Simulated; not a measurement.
## Run report: GaH$_{2}$Cl$_{2}$, molecular dynamics (part 1 of 4)

The run: molecular dynamics of GaH$_{2}$Cl$_{2}$, multiplicity 2. Method and program: UKS PBE0/def2-SVP.

It belongs to a series of runs on one base structure; here: dynamics from the highest image of the converged band. Figures and captions count atoms from 1; the log counts them from 0 in places.

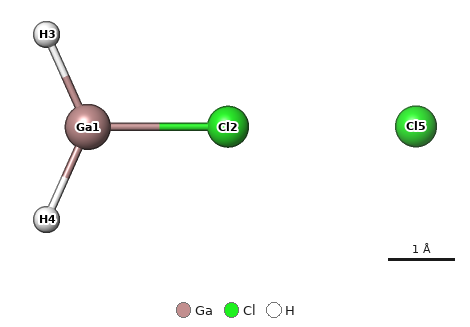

**Figure 1.** The starting structure (ball-and-stick view, seen on its broad side; atoms are numbered from 1 in the order of the input). Sticks mark near contacts.

The input
```yaml
crystal:
  periodic: [false, false, false]
  atoms:
    - { symbol: Ga, position_ang: [0.097159, -0.003547, -0.041629] }
    - { symbol: Cl, position_ang: [-0.08195, 0.015298, 2.121223] }
    - { symbol: H, position_ang: [1.530683, 0.301649, -0.565525] }
    - { symbol: H, position_ang: [-1.231681, -0.317197, -0.788897] }
    - { symbol: Cl, position_ang: [-0.314212, 0.003796, 5.024829] }
magnetization:
  spin_polarized: true
  initial_magnetization: 1
basis:
  gaussian: { orbitals: def2-SVP }
hamiltonian:
  xc: pbe0
md:
  timestep: 0.5
  n_steps: 200
  ensemble: nve
  temperature: 300.0
  initial_velocities: maxwell_boltzmann
  seed: 4542
```

Run as:
```bash
dft run input.yaml --threads 2 --pin off --max-ram 3072MiB --backend cpu --events-out ev --progress --plain --runs-dir out
```

The program's output
```
Engine: dft, aarch64-unknown-linux-gnu
Functional definition: PBE0
  parameter a = 0.25
  parameter kappa = 0.804
  parameter beta = 0.06672455060314922
  exchange = (1 - a)*pbe_x(kappa = kappa, mu = beta*pi^2/3) + a*exact_x
  correlation = pbe_c(beta = beta)
787 factors; integrals over basis functions are off by at most 5.1e-4 eV
mean field evaluation 1: about -77424.5418 eV, gradient 1.5e1 eV
mean field evaluation 2: about -77424.5724 eV, gradient 1.9e1 eV
mean field evaluation 4: about -77425.5051 eV, gradient 4.3e-1 eV
mean field evaluation 8: about -77425.5087 eV, gradient 1.3e-2 eV
mean field evaluation 16: about -77425.5087 eV, gradient 8.4e-5 eV
mean field evaluation 32: about -77425.4397 eV, gradient 4.8e-1 eV
mean field -77425.50872785 eV, -2845.3349648537 hartree, gradient 4.3e-6 eV, S^2 0.752228; 4 other end points of the search recorded, 0 dependent functions left out
the calculation of the forces begins
reference -77425.50875684 eV, -2845.3349659190 hartree; 34, 33 occupied and 44, 45 virtual orbitals, 787 factors
md step     0: t =     0.00 fs  T =   300.0 K  F+E_penalty+E_count = -77425.50872785 eV  E_kin = 0.116334 eV  conserved = -77425.39239385 eV  (99 SCF iters)
these checks for a lower state are left out or cut short: starts, cluster_reference, orbital_swaps, neighbouring_geometries, increment
787 factors; integrals over basis functions are off by at most 5.1e-4 eV
mean field -77425.50821697 eV, -2845.3349460792 hartree, gradient 9.2e-6 eV, S^2 0.752228; 0 other end points of the search recorded, 0 dependent functions left out
the calculation of the forces begins
reference -77425.50824597 eV, -2845.3349471449 hartree; 34, 33 occupied and 44, 45 virtual orbitals, 787 factors
md step     1: t =     0.50 fs  T =   298.7 K  F+E_penalty+E_count = -77425.50821697 eV  E_kin = 0.115827 eV  conserved = -77425.39239001 eV  (45 SCF iters)
[... from here on the SCF iterations and repeated set-up lines of each step are left out, up to the last step ...]
md step     2: t =     1.00 fs  T =   294.7 K  F+E_penalty+E_count = -77425.50663792 eV  E_kin = 0.114260 eV  conserved = -77425.39237792 eV  (51 SCF iters)
md step     3: t =     1.50 fs  T =   288.4 K  F+E_penalty+E_count = -77425.50418203 eV  E_kin = 0.111823 eV  conserved = -77425.39235921 eV  (53 SCF iters)
md step     4: t =     2.00 fs  T =   280.6 K  F+E_penalty+E_count = -77425.50114479 eV  E_kin = 0.108808 eV  conserved = -77425.39233650 eV  (54 SCF iters)
md step     5: t =     2.50 fs  T =   272.2 K  F+E_penalty+E_count = -77425.49788386 eV  E_kin = 0.105571 eV  conserved = -77425.39231330 eV  (54 SCF iters)
md step     6: t =     3.00 fs  T =   264.2 K  F+E_penalty+E_count = -77425.49476357 eV  E_kin = 0.102470 eV  conserved = -77425.39229389 eV  (39 SCF iters)
md step     7: t =     3.50 fs  T =   257.4 K  F+E_penalty+E_count = -77425.49209317 eV  E_kin = 0.099812 eV  conserved = -77425.39228093 eV  (53 SCF iters)
md step     8: t =     4.00 fs  T =   252.2 K  F+E_penalty+E_count = -77425.49007643 eV  E_kin = 0.097799 eV  conserved = -77425.39227693 eV  (39 SCF iters)
md step     9: t =     4.50 fs  T =   248.8 K  F+E_penalty+E_count = -77425.48877666 eV  E_kin = 0.096494 eV  conserved = -77425.39228233 eV  (63 SCF iters)
md step    10: t =     5.00 fs  T =   247.1 K  F+E_penalty+E_count = -77425.48810980 eV  E_kin = 0.095814 eV  conserved = -77425.39229590 eV  (63 SCF iters)
md step    11: t =     5.50 fs  T =   246.4 K  F+E_penalty+E_count = -77425.48786445 eV  E_kin = 0.095550 eV  conserved = -77425.39231436 eV  (63 SCF iters)
md step    12: t =     6.00 fs  T =   246.0 K  F+E_penalty+E_count = -77425.48774719 eV  E_kin = 0.095413 eV  conserved = -77425.39233467 eV  (38 SCF iters)
md step    13: t =     6.50 fs  T =   245.2 K  F+E_penalty+E_count = -77425.48743774 eV  E_kin = 0.095085 eV  conserved = -77425.39235280 eV  (41 SCF iters)
md step    14: t =     7.00 fs  T =   243.1 K  F+E_penalty+E_count = -77425.48664873 eV  E_kin = 0.094283 eV  conserved = -77425.39236566 eV  (41 SCF iters)
md step    15: t =     7.50 fs  T =   239.3 K  F+E_penalty+E_count = -77425.48517426 eV  E_kin = 0.092803 eV  conserved = -77425.39237115 eV  (41 SCF iters)
md step    16: t =     8.00 fs  T =   233.5 K  F+E_penalty+E_count = -77425.48292196 eV  E_kin = 0.090553 eV  conserved = -77425.39236879 eV  (41 SCF iters)
md step    17: t =     8.50 fs  T =   225.8 K  F+E_penalty+E_count = -77425.47992366 eV  E_kin = 0.087564 eV  conserved = -77425.39235918 eV  (41 SCF iters)
md step    18: t =     9.00 fs  T =   216.6 K  F+E_penalty+E_count = -77425.47632709 eV  E_kin = 0.083983 eV  conserved = -77425.39234400 eV  (61 SCF iters)
md step    19: t =     9.50 fs  T =   206.4 K  F+E_penalty+E_count = -77425.47237102 eV  E_kin = 0.080046 eV  conserved = -77425.39232517 eV  (61 SCF iters)
md step    20: t =    10.00 fs  T =   196.1 K  F+E_penalty+E_count = -77425.46835155 eV  E_kin = 0.076046 eV  conserved = -77425.39230530 eV  (60 SCF iters)
md step    21: t =    10.50 fs  T =   186.4 K  F+E_penalty+E_count = -77425.46458247 eV  E_kin = 0.072296 eV  conserved = -77425.39228678 eV  (60 SCF iters)
md step    22: t =    11.00 fs  T =   178.2 K  F+E_penalty+E_count = -77425.46135715 eV  E_kin = 0.069085 eV  conserved = -77425.39227171 eV  (62 SCF iters)
md step    23: t =    11.50 fs  T =   171.9 K  F+E_penalty+E_count = -77425.45891492 eV  E_kin = 0.066653 eV  conserved = -77425.39226169 eV  (37 SCF iters)
md step    24: t =    12.00 fs  T =   168.0 K  F+E_penalty+E_count = -77425.45741527 eV  E_kin = 0.065158 eV  conserved = -77425.39225772 eV  (58 SCF iters)
md step    25: t =    12.50 fs  T =   166.7 K  F+E_penalty+E_count = -77425.45692138 eV  E_kin = 0.064661 eV  conserved = -77425.39226018 eV  (57 SCF iters)
md step    26: t =    13.00 fs  T =   167.9 K  F+E_penalty+E_count = -77425.45739418 eV  E_kin = 0.065125 eV  conserved = -77425.39226877 eV  (58 SCF iters)
md step    27: t =    13.50 fs  T =   171.3 K  F+E_penalty+E_count = -77425.45869721 eV  E_kin = 0.066415 eV  conserved = -77425.39228255 eV  (59 SCF iters)
md step    28: t =    14.00 fs  T =   176.2 K  F+E_penalty+E_count = -77425.46061192 eV  E_kin = 0.068312 eV  conserved = -77425.39230001 eV  (59 SCF iters)
md step    29: t =    14.50 fs  T =   181.9 K  F+E_penalty+E_count = -77425.46286261 eV  E_kin = 0.070544 eV  conserved = -77425.39231909 eV  (58 SCF iters)
md step    30: t =    15.00 fs  T =   187.8 K  F+E_penalty+E_count = -77425.46514934 eV  E_kin = 0.072812 eV  conserved = -77425.39233738 eV  (34 SCF iters)
md step    31: t =    15.50 fs  T =   193.0 K  F+E_penalty+E_count = -77425.46718580 eV  E_kin = 0.074834 eV  conserved = -77425.39235229 eV  (33 SCF iters)
md step    32: t =    16.00 fs  T =   197.0 K  F+E_penalty+E_count = -77425.46873901 eV  E_kin = 0.076377 eV  conserved = -77425.39236170 eV  (57 SCF iters)
md step    33: t =    16.50 fs  T =   199.3 K  F+E_penalty+E_count = -77425.46966476 eV  E_kin = 0.077301 eV  conserved = -77425.39236416 eV  (33 SCF iters)
md step    34: t =    17.00 fs  T =   200.0 K  F+E_penalty+E_count = -77425.46993284 eV  E_kin = 0.077574 eV  conserved = -77425.39235856 eV  (33 SCF iters)
md step    35: t =    17.50 fs  T =   199.3 K  F+E_penalty+E_count = -77425.46963893 eV  E_kin = 0.077293 eV  conserved = -77425.39234549 eV  (33 SCF iters)
md step    36: t =    18.00 fs  T =   197.7 K  F+E_penalty+E_count = -77425.46899534 eV  E_kin = 0.076669 eV  conserved = -77425.39232681 eV  (33 SCF iters)
md step    37: t =    18.50 fs  T =   196.0 K  F+E_penalty+E_count = -77425.46830132 eV  E_kin = 0.075996 eV  conserved = -77425.39230554 eV  (33 SCF iters)
md step    38: t =    19.00 fs  T =   195.0 K  F+E_penalty+E_count = -77425.46789526 eV  E_kin = 0.075610 eV  conserved = -77425.39228574 eV  (33 SCF iters)
md step    39: t =    19.50 fs  T =   195.5 K  F+E_penalty+E_count = -77425.46809417 eV  E_kin = 0.075823 eV  conserved = -77425.39227069 eV  (37 SCF iters)
md step    40: t =    20.00 fs  T =   198.2 K  F+E_penalty+E_count = -77425.46913548 eV  E_kin = 0.076872 eV  conserved = -77425.39226374 eV  (77 SCF iters)
md step    41: t =    20.50 fs  T =   203.4 K  F+E_penalty+E_count = -77425.47112807 eV  E_kin = 0.078862 eV  conserved = -77425.39226657 eV  (33 SCF iters)
md step    42: t =    21.00 fs  T =   210.8 K  F+E_penalty+E_count = -77425.47402697 eV  E_kin = 0.081748 eV  conserved = -77425.39227897 eV  (33 SCF iters)
md step    43: t =    21.50 fs  T =   220.1 K  F+E_penalty+E_count = -77425.47763613 eV  E_kin = 0.085337 eV  conserved = -77425.39229869 eV  (35 SCF iters)
md step    44: t =    22.00 fs  T =   230.3 K  F+E_penalty+E_count = -77425.48164047 eV  E_kin = 0.089318 eV  conserved = -77425.39232295 eV  (36 SCF iters)
md step    45: t =    22.50 fs  T =   240.6 K  F+E_penalty+E_count = -77425.48565614 eV  E_kin = 0.093309 eV  conserved = -77425.39234742 eV  (36 SCF iters)
md step    46: t =    23.00 fs  T =   250.0 K  F+E_penalty+E_count = -77425.48929411 eV  E_kin = 0.096926 eV  conserved = -77425.39236846 eV  (36 SCF iters)
md step    47: t =    23.50 fs  T =   257.5 K  F+E_penalty+E_count = -77425.49221906 eV  E_kin = 0.099836 eV  conserved = -77425.39238308 eV  (36 SCF iters)
md step    48: t =    24.00 fs  T =   262.5 K  F+E_penalty+E_count = -77425.49419644 eV  E_kin = 0.101807 eV  conserved = -77425.39238949 eV  (36 SCF iters)
md step    49: t =    24.50 fs  T =   264.9 K  F+E_penalty+E_count = -77425.49511998 eV  E_kin = 0.102733 eV  conserved = -77425.39238743 eV  (36 SCF iters)
md step    50: t =    25.00 fs  T =   264.7 K  F+E_penalty+E_count = -77425.49501773 eV  E_kin = 0.102640 eV  conserved = -77425.39237816 eV  (36 SCF iters)
md step    51: t =    25.50 fs  T =   262.2 K  F+E_penalty+E_count = -77425.49403719 eV  E_kin = 0.101674 eV  conserved = -77425.39236290 eV  (36 SCF iters)
md step    52: t =    26.00 fs  T =   258.1 K  F+E_penalty+E_count = -77425.49241877 eV  E_kin = 0.100074 eV  conserved = -77425.39234430 eV  (36 SCF iters)
md step    53: t =    26.50 fs  T =   253.1 K  F+E_penalty+E_count = -77425.49045723 eV  E_kin = 0.098132 eV  conserved = -77425.39232488 eV  (36 SCF iters)
md step    54: t =    27.00 fs  T =   248.0 K  F+E_penalty+E_count = -77425.48846132 eV  E_kin = 0.096154 eV  conserved = -77425.39230691 eV  (36 SCF iters)
md step    55: t =    27.50 fs  T =   243.5 K  F+E_penalty+E_count = -77425.48671567 eV  E_kin = 0.094423 eV  conserved = -77425.39229273 eV  (37 SCF iters)
md step    56: t =    28.00 fs  T =   240.2 K  F+E_penalty+E_count = -77425.48544688 eV  E_kin = 0.093163 eV  conserved = -77425.39228372 eV  (37 SCF iters)
md step    57: t =    28.50 fs  T =   238.6 K  F+E_penalty+E_count = -77425.48479934 eV  E_kin = 0.092519 eV  conserved = -77425.39228078 eV  (37 SCF iters)
md step    58: t =    29.00 fs  T =   238.6 K  F+E_penalty+E_count = -77425.48482013 eV  E_kin = 0.092536 eV  conserved = -77425.39228426 eV  (37 SCF iters)
md step    59: t =    29.50 fs  T =   240.2 K  F+E_penalty+E_count = -77425.48545452 eV  E_kin = 0.093161 eV  conserved = -77425.39229360 eV  (36 SCF iters)
md step    60: t =    30.00 fs  T =   243.0 K  F+E_penalty+E_count = -77425.48655297 eV  E_kin = 0.094245 eV  conserved = -77425.39230784 eV  (36 SCF iters)
md step    61: t =    30.50 fs  T =   246.4 K  F+E_penalty+E_count = -77425.48788792 eV  E_kin = 0.095563 eV  conserved = -77425.39232532 eV  (36 SCF iters)
md step    62: t =    31.00 fs  T =   249.7 K  F+E_penalty+E_count = -77425.48918056 eV  E_kin = 0.096837 eV  conserved = -77425.39234394 eV  (37 SCF iters)
md step    63: t =    31.50 fs  T =   252.1 K  F+E_penalty+E_count = -77425.49013501 eV  E_kin = 0.097774 eV  conserved = -77425.39236124 eV  (36 SCF iters)
md step    64: t =    32.00 fs  T =   253.0 K  F+E_penalty+E_count = -77425.49047749 eV  E_kin = 0.098103 eV  conserved = -77425.39237474 eV  (36 SCF iters)
md step    65: t =    32.50 fs  T =   251.7 K  F+E_penalty+E_count = -77425.48999577 eV  E_kin = 0.097614 eV  conserved = -77425.39238190 eV  (34 SCF iters)
md step    66: t =    33.00 fs  T =   248.1 K  F+E_penalty+E_count = -77425.48857580 eV  E_kin = 0.096194 eV  conserved = -77425.39238170 eV  (32 SCF iters)
md step    67: t =    33.50 fs  T =   242.0 K  F+E_penalty+E_count = -77425.48622501 eV  E_kin = 0.093852 eV  conserved = -77425.39237316 eV  (33 SCF iters)
md step    68: t =    34.00 fs  T =   234.0 K  F+E_penalty+E_count = -77425.48308307 eV  E_kin = 0.090726 eV  conserved = -77425.39235711 eV  (33 SCF iters)
md step    69: t =    34.50 fs  T =   224.5 K  F+E_penalty+E_count = -77425.47941010 eV  E_kin = 0.087075 eV  conserved = -77425.39233510 eV  (34 SCF iters)
md step    70: t =    35.00 fs  T =   214.7 K  F+E_penalty+E_count = -77425.47555612 eV  E_kin = 0.083246 eV  conserved = -77425.39231051 eV  (34 SCF iters)
md step    71: t =    35.50 fs  T =   205.3 K  F+E_penalty+E_count = -77425.47191032 eV  E_kin = 0.079623 eV  conserved = -77425.39228719 eV  (34 SCF iters)
md step    72: t =    36.00 fs  T =   197.5 K  F+E_penalty+E_count = -77425.46884075 eV  E_kin = 0.076572 eV  conserved = -77425.39226901 eV  (33 SCF iters)
md step    73: t =    36.50 fs  T =   191.8 K  F+E_penalty+E_count = -77425.46663429 eV  E_kin = 0.074375 eV  conserved = -77425.39225932 eV  (33 SCF iters)
md step    74: t =    37.00 fs  T =   188.7 K  F+E_penalty+E_count = -77425.46544766 eV  E_kin = 0.073188 eV  conserved = -77425.39225916 eV  (59 SCF iters)
md step    75: t =    37.50 fs  T =   188.3 K  F+E_penalty+E_count = -77425.46528355 eV  E_kin = 0.073015 eV  conserved = -77425.39226836 eV  (59 SCF iters)
md step    76: t =    38.00 fs  T =   190.1 K  F+E_penalty+E_count = -77425.46599357 eV  E_kin = 0.073708 eV  conserved = -77425.39228552 eV  (59 SCF iters)
md step    77: t =    38.50 fs  T =   193.4 K  F+E_penalty+E_count = -77425.46730696 eV  E_kin = 0.075000 eV  conserved = -77425.39230709 eV  (34 SCF iters)
md step    78: t =    39.00 fs  T =   197.4 K  F+E_penalty+E_count = -77425.46888217 eV  E_kin = 0.076553 eV  conserved = -77425.39232903 eV  (33 SCF iters)
md step    79: t =    39.50 fs  T =   201.2 K  F+E_penalty+E_count = -77425.47036752 eV  E_kin = 0.078019 eV  conserved = -77425.39234811 eV  (36 SCF iters)
md step    80: t =    40.00 fs  T =   204.0 K  F+E_penalty+E_count = -77425.47145761 eV  E_kin = 0.079096 eV  conserved = -77425.39236126 eV  (38 SCF iters)
md step    81: t =    40.50 fs  T =   205.2 K  F+E_penalty+E_count = -77425.47193937 eV  E_kin = 0.079573 eV  conserved = -77425.39236679 eV  (38 SCF iters)
md step    82: t =    41.00 fs  T =   204.6 K  F+E_penalty+E_count = -77425.47171871 eV  E_kin = 0.079354 eV  conserved = -77425.39236458 eV  (78 SCF iters)
md step    83: t =    41.50 fs  T =   202.4 K  F+E_penalty+E_count = -77425.47082586 eV  E_kin = 0.078471 eV  conserved = -77425.39235525 eV  (39 SCF iters)
md step    84: t =    42.00 fs  T =   198.7 K  F+E_penalty+E_count = -77425.46940366 eV  E_kin = 0.077063 eV  conserved = -77425.39234077 eV  (35 SCF iters)
md step    85: t =    42.50 fs  T =   194.3 K  F+E_penalty+E_count = -77425.46767974 eV  E_kin = 0.075357 eV  conserved = -77425.39232310 eV  (39 SCF iters)
md step    86: t =    43.00 fs  T =   189.9 K  F+E_penalty+E_count = -77425.46593200 eV  E_kin = 0.073627 eV  conserved = -77425.39230483 eV  (36 SCF iters)
md step    87: t =    43.50 fs  T =   186.1 K  F+E_penalty+E_count = -77425.46444941 eV  E_kin = 0.072161 eV  conserved = -77425.39228825 eV  (37 SCF iters)
md step    88: t =    44.00 fs  T =   183.7 K  F+E_penalty+E_count = -77425.46349510 eV  E_kin = 0.071220 eV  conserved = -77425.39227533 eV  (35 SCF iters)
md step    89: t =    44.50 fs  T =   183.1 K  F+E_penalty+E_count = -77425.46327464 eV  E_kin = 0.071007 eV  conserved = -77425.39226756 eV  (36 SCF iters)
md step    90: t =    45.00 fs  T =   184.8 K  F+E_penalty+E_count = -77425.46391202 eV  E_kin = 0.071646 eV  conserved = -77425.39226583 eV  (35 SCF iters)
md step    91: t =    45.50 fs  T =   188.7 K  F+E_penalty+E_count = -77425.46543508 eV  E_kin = 0.073165 eV  conserved = -77425.39227037 eV  (35 SCF iters)
md step    92: t =    46.00 fs  T =   194.7 K  F+E_penalty+E_count = -77425.46777138 eV  E_kin = 0.075491 eV  conserved = -77425.39228083 eV  (34 SCF iters)
md step    93: t =    46.50 fs  T =   202.3 K  F+E_penalty+E_count = -77425.47075437 eV  E_kin = 0.078458 eV  conserved = -77425.39229612 eV  (34 SCF iters)
md step    94: t =    47.00 fs  T =   211.0 K  F+E_penalty+E_count = -77425.47414017 eV  E_kin = 0.081825 eV  conserved = -77425.39231469 eV  (34 SCF iters)
md step    95: t =    47.50 fs  T =   220.0 K  F+E_penalty+E_count = -77425.47763354 eV  E_kin = 0.085299 eV  conserved = -77425.39233452 eV  (34 SCF iters)
md step    96: t =    48.00 fs  T =   228.4 K  F+E_penalty+E_count = -77425.48092103 eV  E_kin = 0.088568 eV  conserved = -77425.39235305 eV  (33 SCF iters)
md step    97: t =    48.50 fs  T =   235.6 K  F+E_penalty+E_count = -77425.48370971 eV  E_kin = 0.091342 eV  conserved = -77425.39236778 eV  (36 SCF iters)
md step    98: t =    49.00 fs  T =   240.8 K  F+E_penalty+E_count = -77425.48576639 eV  E_kin = 0.093390 eV  conserved = -77425.39237685 eV  (34 SCF iters)
md step    99: t =    49.50 fs  T =   243.9 K  F+E_penalty+E_count = -77425.48695130 eV  E_kin = 0.094573 eV  conserved = -77425.39237850 eV  (34 SCF iters)
md step   100: t =    50.00 fs  T =   244.7 K  F+E_penalty+E_count = -77425.48724293 eV  E_kin = 0.094871 eV  conserved = -77425.39237185 eV  (37 SCF iters)
md step   101: t =    50.50 fs  T =   243.4 K  F+E_penalty+E_count = -77425.48674743 eV  E_kin = 0.094390 eV  conserved = -77425.39235789 eV  (37 SCF iters)
md step   102: t =    51.00 fs  T =   240.7 K  F+E_penalty+E_count = -77425.48568656 eV  E_kin = 0.093348 eV  conserved = -77425.39233850 eV  (33 SCF iters)
md step   103: t =    51.50 fs  T =   237.4 K  F+E_penalty+E_count = -77425.48436668 eV  E_kin = 0.092050 eV  conserved = -77425.39231676 eV  (33 SCF iters)
md step   104: t =    52.00 fs  T =   234.2 K  F+E_penalty+E_count = -77425.48312957 eV  E_kin = 0.090833 eV  conserved = -77425.39229646 eV  (33 SCF iters)
md step   105: t =    52.50 fs  T =   232.1 K  F+E_penalty+E_count = -77425.48229382 eV  E_kin = 0.090012 eV  conserved = -77425.39228141 eV  (33 SCF iters)
md step   106: t =    53.00 fs  T =   231.6 K  F+E_penalty+E_count = -77425.48209647 eV  E_kin = 0.089822 eV  conserved = -77425.39227414 eV  (33 SCF iters)
md step   107: t =    53.50 fs  T =   233.1 K  F+E_penalty+E_count = -77425.48264960 eV  E_kin = 0.090373 eV  conserved = -77425.39227639 eV  (33 SCF iters)
```

The PBE0/def2-SVP dynamics run behind this (5 atoms in its input) took 10 min of wall time on 2 threads of Arm Neoverse V1, with a peak memory of 0.26 GiB. The host was shared with other jobs. The program was a development build.
